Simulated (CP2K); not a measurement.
Consider 2-mercaptothiophene at its PBE geometry (Å).

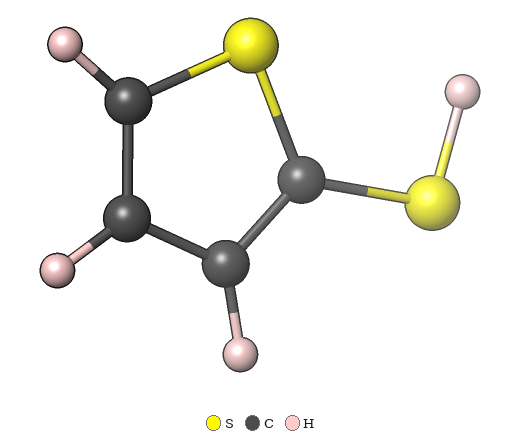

The molecule (sulfur yellow, carbon dark grey, hydrogen pink).

```xyz
10

S     2.7057   -0.0959   -0.1295
C     0.9550    0.0424   -0.0374
C     0.0597   -1.0079   -0.0996
C    -1.2944   -0.5775    0.0016
C    -1.4180    0.7844    0.1381
S     0.1267    1.5509    0.1449
H     2.9689    1.2232   -0.0120
H     0.3629   -2.0462   -0.2146
H    -2.1465   -1.2533   -0.0273
H    -2.3199    1.3798    0.2359
```

Method: CP2K XAS_TDP, all-electron GAPW, PBEh(45%), aug-cc-pVDZ, TDA, GW2X-corrected core level, ZORA, spin–orbit coupling.

Where do the S L₂,₃-edge lines lie, and how strong are they?

Leading lines: S1 168.29 eV and S6 169.13 eV. The leading line of an atom is its first one with 35 % of the strongest within 2.5 eV of its lowest line over the strength cut. Core ionisation energies at this level: S1 171.37/171.47/172.53 and S6 171.22/171.31/172.36 eV; the 2p½ level lies 1.11 eV above the 2p3/2 pair.

The first six lines of each atom computed with a strength over 0.0003:

```csv
atom,energy (eV),states,"strength, one atom",above the computed threshold
S1 (bonded to C and H),166.98,1,0.0016,
,167.23,1,0.0015,
,168.05,1,0.0010,
,168.17,1,0.0008,
,168.20,1,0.0010,
,168.29,1,0.0027,
S6 (bonded to 2 C),167.09,2,0.0018,
,167.23,1,0.0007,
,167.46,2,0.0004,
,167.64,1,0.0011,
,168.18,1,0.0015,
,168.37,1,0.0014,
```

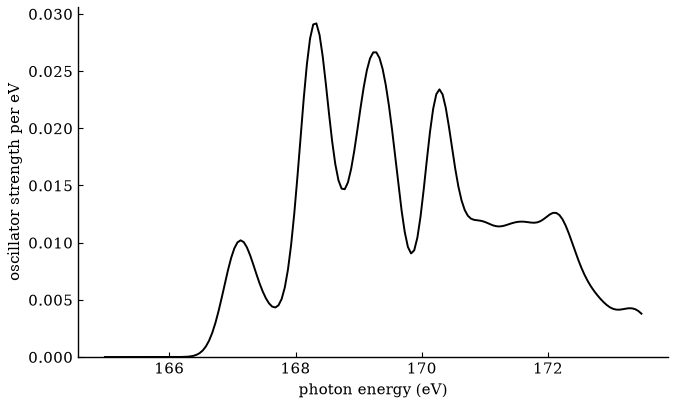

All atoms added, broadened by 0.5 eV.

Lines are vertical, at one geometry, with no vibrational structure. GW2X ionisation energies and lines can be off by 1 to 2 eV either way, and a good line position may hide errors that cancel. Rydberg lines, and the discretised continuum above threshold, depend on the basis and the box.

Run time: 38 s on 2 threads of Arm Neoverse V2, shared host (CP2K, core-level spectrum, PBEh(45%), all-electron, C4H4S2, 10 atoms, basis aug-cc-pVDZ).

[Banner, clock and machine lines of the logs are left out without a mark of their own.]

[Logs are printed without paths, hosts, clocks, repeated set-up lines and the standing remarks that a program may print on its own settings, such as how far it seeks lower states.]

[Hosts, paths, dates, database ids (printed as entryN), source tags and the programs' standing remarks are cut or masked in the printed files.]
